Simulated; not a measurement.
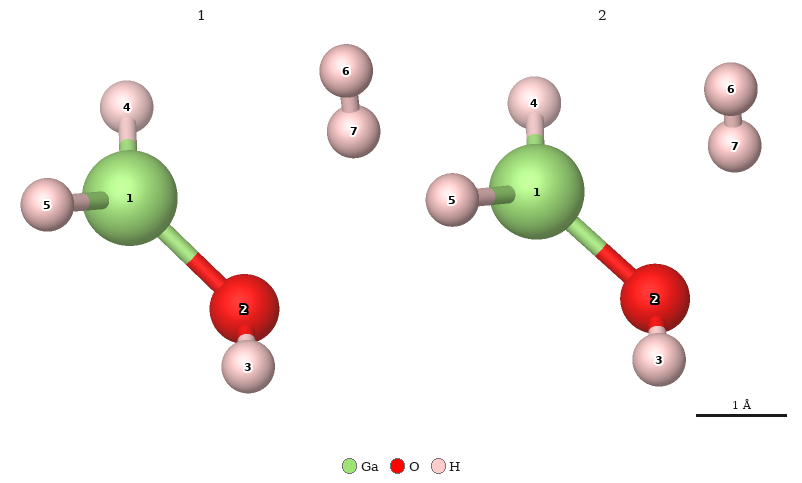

Two geometries of GaH$_{5}$O, drawn at one scale. One is the start of a relaxation, the other its converged end. Style: ball-and-stick. Shown from a free direction.

Theory: RKS B3LYP-D4/def2-SVP. Set-up: no spin polarisation; force threshold 0.03 eV/Å; at most 50 steps.

Which of the two is the end point?

Structure 1 is the relaxed one. The run was meant to prepare an end point of a later path (reaction) calculation, from a guessed geometry; whether the relaxed structure still is that end point isn't judged here. The energy falls by 2.16 kcal/mol in 5 accepted moves (6 points after the start). The largest force component goes from 1.5 to 0.015 eV/Å. The line search rejected the trial step at point 4 of the run, counted from 0. The largest moves after the best rigid fit, 0.30 Å, are those of H6 and H7. By element the largest moves are H 0.30 Å, O 0.18 Å, Ga 0.11 Å. Among the contacts that change: H6–H7 0.720 → 0.762 Å. Cost: 18 s on 1 thread of Arm Neoverse V1, with other jobs on the host, peak memory 0.13 GiB.

Limits of the set-up: the start holds two separate molecules, 2.2 Å apart at their closest, whose relative position is a soft coordinate.
